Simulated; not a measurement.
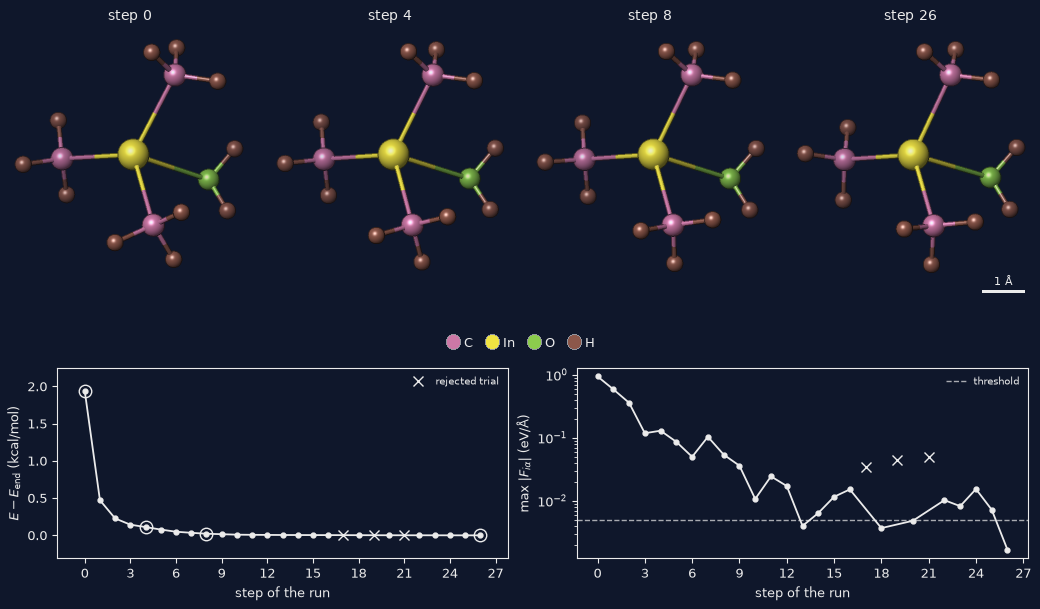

Frames of a relaxation of C₃H₁₁InO, marked on the history of the run. Style: ball-and-stick. Shown at a tilt.

The start comes from PBE-D4/def2-SVP.

All numbers below come from an electronic-structure code, RKS PBE0-D4/def2-TZVP. (force threshold 0.005 eV/Å; at most 150 steps)

**What happens along the run?**

After 23 accepted moves (26 points after the start) the energy has fallen by 1.94 kcal/mol. The largest force component goes from 0.94 to 0.0017 eV/Å. The line search rejected the trial steps at points 17, 19, 21 of the run, counted from 0. The forces were under the threshold at step 13 (counted from 0), but the run went on from there. The largest move after the best rigid fit is that of an H atom, 0.60 Å. By element the largest moves are H 0.60 Å, C 0.12 Å, O 0.08 Å, In 0.02 Å. Among the contacts that change: C–In 2.207 → 2.176 Å, C–In 2.190 → 2.164 Å, C–H 1.109 → 1.093 Å, H–O 0.978 → 0.962 Å. Bond angles that change, for instance: In–O–H 102.8° → 108.6°, In–O–H 103.7° → 108.5°, H–O–H 104.2° → 106.2°. Among other motions, groups turn about C–In by about 35°. From step 0 to 4: an H atom moves most (0.29 Å), energy −1.83 kcal/mol. From step 4 to 8: an H atom moves most (0.22 Å), energy −0.09 kcal/mol. From step 8 to 26: an H atom moves most (0.21 Å), energy −0.02 kcal/mol.

| step | E − E(0), kcal/mol | largest force component, eV/Å | note |
| --- | --- | --- | --- |
| 0 | 0.00 | 0.9438 |  |
| 1 | -1.47 | 0.5898 |  |
| 2 | -1.71 | 0.3602 |  |
| 3 | -1.80 | 0.1182 |  |
| 4 | -1.83 | 0.1297 |  |
| 5 | -1.86 | 0.0862 |  |
| 6 | -1.89 | 0.0499 |  |
| 7 | -1.91 | 0.1038 |  |
| 8 | -1.92 | 0.0540 |  |
| 9 | -1.93 | 0.0361 |  |
| 10 | -1.93 | 0.0107 |  |
| 11 | -1.93 | 0.0244 |  |
| 12 | -1.94 | 0.0172 |  |
| 13 | -1.94 | 0.0040 |  |
| 14 | -1.94 | 0.0064 |  |
| 15 | -1.94 | 0.0116 |  |
| 16 | -1.94 | 0.0152 |  |
| 17 | -1.94 | 0.0347 | rejected |
| 18 | -1.94 | 0.0037 |  |
| 19 | -1.94 | 0.0445 | rejected |
| 20 | -1.94 | 0.0048 |  |
| 21 | -1.94 | 0.0499 | rejected |
| 22 | -1.94 | 0.0102 |  |
| 23 | -1.94 | 0.0082 |  |
| 24 | -1.94 | 0.0154 |  |
| 25 | -1.94 | 0.0072 |  |
| 26 | -1.94 | 0.0017 |  |

The PBE0-D4/def2-TZVP relaxation behind this (16 atoms in its input) took 1.9 min (wall time) on 4 threads of Arm Neoverse V2. Command: `dft run in.yaml --threads 4 --pin off --events-out ev --progress --plain --max-ram 11315MiB`. The host was shared with other jobs. The program was a development build.
